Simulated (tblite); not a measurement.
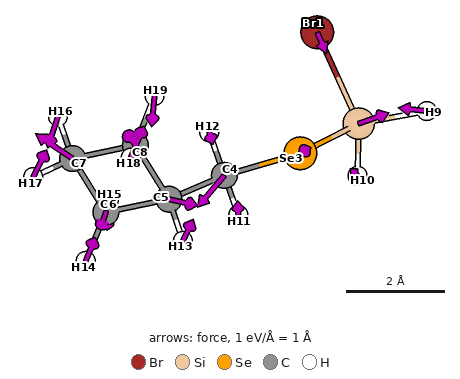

Starting geometry of C5H11BrSeSi with the computed forces as purple arrows. A ball-and-stick model, seen from a free direction.

Computed with tblite 0.8.0, GFN2-xTB geometry optimisation, gas phase. 

> What follows when this structure is relaxed?

It isn't relaxed: the largest force vector, on an H atom, is 1.09 eV/Å. The final displacements have little in common with the starting forces (cosine between the two patterns 0.18). An H atom moves most after the best rigid fit: 0.59 Å. Largest moves by element: H 0.59 Å, Br 0.50 Å, Se 0.22 Å, C 0.15 Å, Si 0.12 Å. Some distances before and after: H–Si 1.486 → 1.450 Å, C–H 1.118 → 1.088 Å, C–C 1.538 → 1.510 Å, Br–Si 2.249 → 2.222 Å. Bond angles that change, for instance: Br–Si–H 110.1° → 103.4°, Si–Se–C 91.6° → 97.9°, H–Si–H 109.4° → 115.0°. Among other motions, torsion angles change about Se–Si by about 20°. The energy falls by 6.29 kcal/mol in 91 geometry steps. The run took 1.6 s on 1 thread of Arm Neoverse N1 (shared host).
